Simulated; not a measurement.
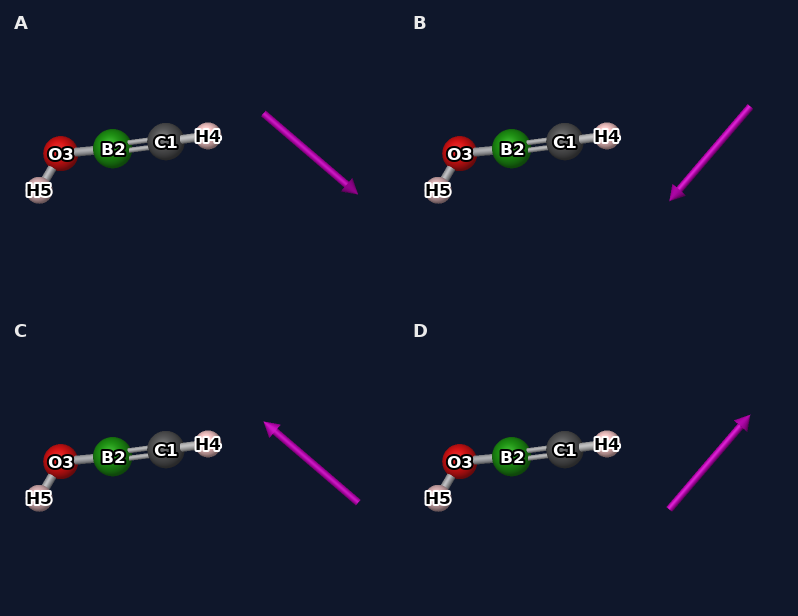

The same molecule four times, each with an arrow. Charge 0, doublet. Computed geometry: PBE0-D4/def2-TZVP optimisation. No frequency run is at hand to confirm it as a minimum. Level of theory: UKS PBE0-D4/def2-TZVP.

Which arrow points along the dipole moment, from the negative to the positive end?

Answer. B. The dipole moment is 1.97 D; it points from the side of H4 to the side of H5 (the outermost atoms at the two ends).

Run time: the PBE0-D4/def2-TZVP relaxation behind this (5 atoms in its input) needed 22 s of wall time on 2 threads of Arm Neoverse V2. The host was shared, and the program was a development build.
